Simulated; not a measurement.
**CH4Cl3NSi (SMILES CN[Si](Cl)(Cl)Cl): density, localisation and related maps**

Input

```
crystal:
  periodic: [false, false, false]
  atoms:
    - {symbol: C, position_ang: [0.362661, -1.199626, 0.755704]}
    - {symbol: N, position_ang: [0.649575, -0.077052, -0.115897]}
    - {symbol: Si, position_ang: [-0.464403, 1.085464, -0.595751]}
    - {symbol: Cl, position_ang: [-2.031157, 0.346353, -1.680231]}
    - {symbol: Cl, position_ang: [0.523826, 2.443451, -1.739279]}
    - {symbol: Cl, position_ang: [-1.295599, 1.986267, 1.030059]}
    - {symbol: H, position_ang: [1.222978, -1.420215, 1.391636]}
    - {symbol: H, position_ang: [0.092920, -2.105199, 0.202472]}
    - {symbol: H, position_ang: [-0.470552, -0.948709, 1.414685]}
    - {symbol: H, position_ang: [1.492851, -0.161834, -0.660298]}
basis:
  gaussian: {orbitals: def2-TZVPP}
hamiltonian: {xc: pbe0, dispersion: d4}
output: {orbitals: {seedname: orbitals}}
```

Launched as:

```sh
dft run in.yaml --threads 8 --pin off --events-out ev --progress --plain --max-ram 18278MiB
```

Geometry: PBE0-D4/def2-TZVP.

All numbers below come from an electronic-structure code, RKS PBE0-D4/def2-TZVPP.

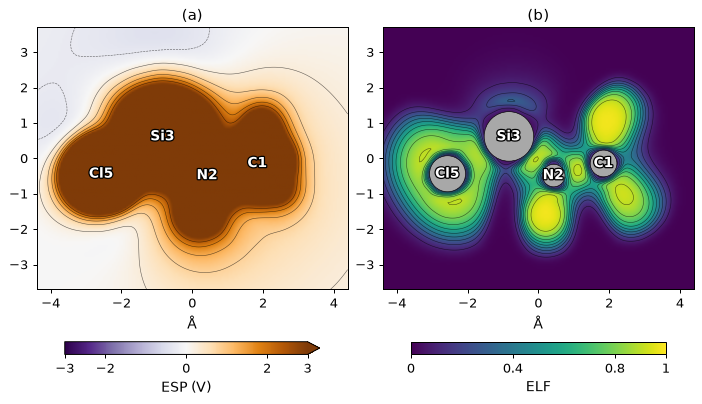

Figure 1. (a) molecular electrostatic potential; (b) electron localisation function on the plane of atoms C1, N2 and Si3. Grey discs cover the atomic cores in the ELF map.

### Describe what can be read from this map.

- The plane passes through C, N, Si and Cl nuclei.
- C–N (1.45 Å): the ELF peaks at about 0.90 between the atoms: localised, covalent bonding.
- Si–N (1.68 Å): the ELF peaks at about 0.90 between the atoms: a polar covalent bond.
- Si–Cl (2.03 Å): the ELF peaks at about 0.85 between the atoms: a shared but strongly polarised pair.
- The ELF also peaks beside Cl5, away from the bonds: lone-pair regions.
- In this plane, outside the dense part of the molecule, the potential is most negative (−0.4 V) near Cl6, which lies off the plane.

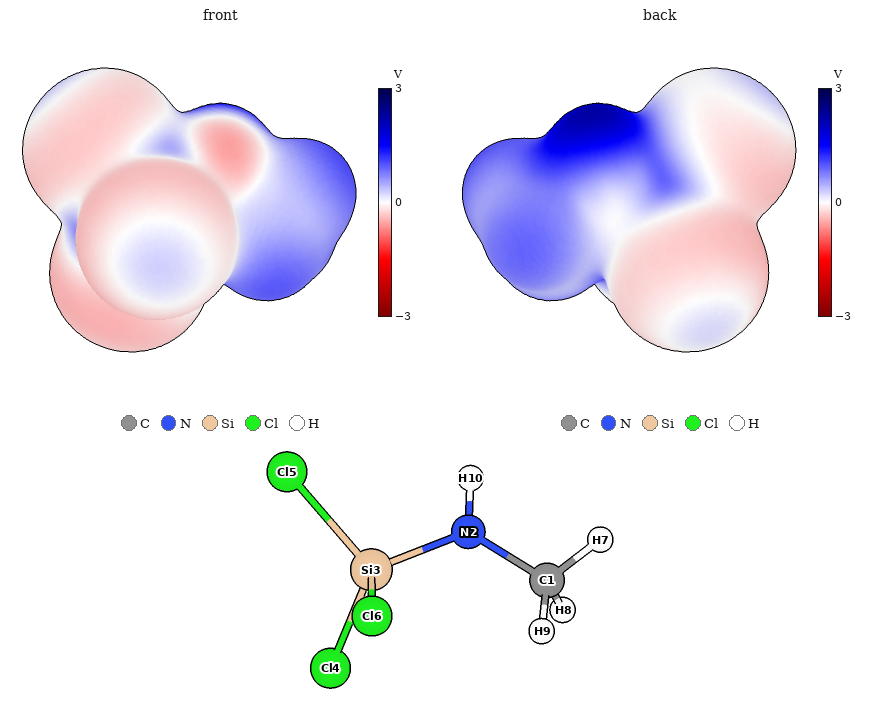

Figure 2. The electrostatic potential painted on the density surface at 0.002 e/bohr³, seen from the front and from behind; red is negative and blue positive. The bare structure is drawn below in the same view.

### Describe the electrostatic potential map.

The most negative region (about −0.5 V, or −12 kcal/mol for a unit charge) lies over N2, the most positive (about +2.1 V, or +48 kcal/mol for a unit charge) over H10. Cl4 shows a σ-hole: about +0.2 V at the tip opposite its bond, against about −0.3 V, or −7 kcal/mol for a unit charge on its flanks. Cl5 shows a σ-hole: about +0.3 V, or +7 kcal/mol for a unit charge at the tip opposite its bond, against about −0.2 V on its flanks. Cl6 shows a σ-hole: about +0.3 V at the tip opposite its bond, against about −0.3 V on its flanks.

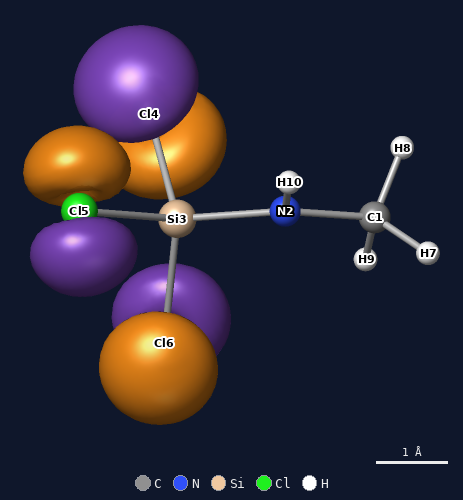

Figure 3. The HOMO−1 at ±0.15 Å⁻³ᐟ² (orange and purple are the two phases), seen from one side.

### Describe this orbital and give its energy.

By Hirshfeld shares it lies mainly on Cl4 (about 40 %), Cl6 (about 30 %) and Cl5 (about 20 %); largely a combination of lone pairs on Cl4, Cl6 and Cl5. Its energy is −9.05 eV.

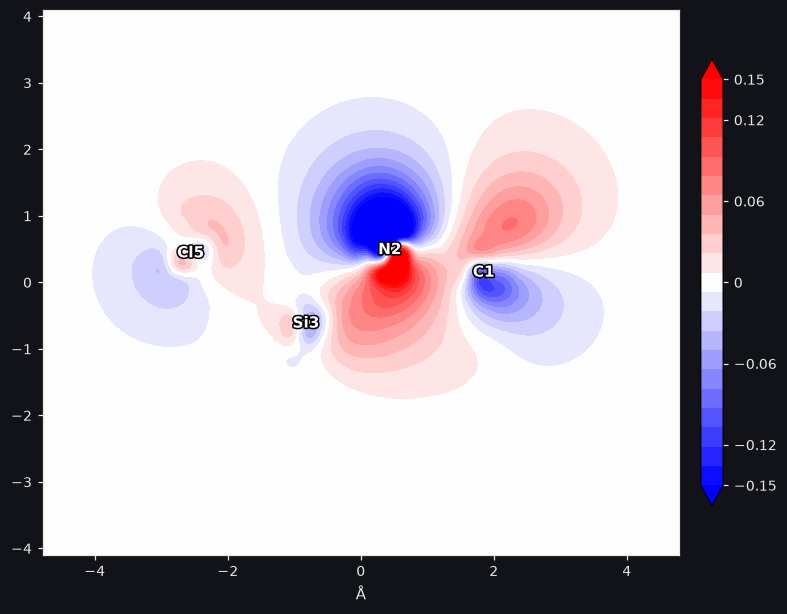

Figure 4. The HOMO on the plane of atoms N2, Si3 and Cl5 (values in Å⁻³ᐟ²; the overall sign is arbitrary).

### Describe this orbital and give its energy.

By Hirshfeld shares it lies mainly on N2 (about 55 %), C1 (about 10 %), Si3 (about 10 %), Cl4 (about 5 %) and H8 (about 5 %). Its energy is −7.64 eV.

Cost: a run of the PBE0-D4/def2-TZVPP single point behind this (10 atoms in its input) took 2.6 s (wall time) on 8 threads of Arm Neoverse V2. The host was shared with other jobs. The program was a development build.
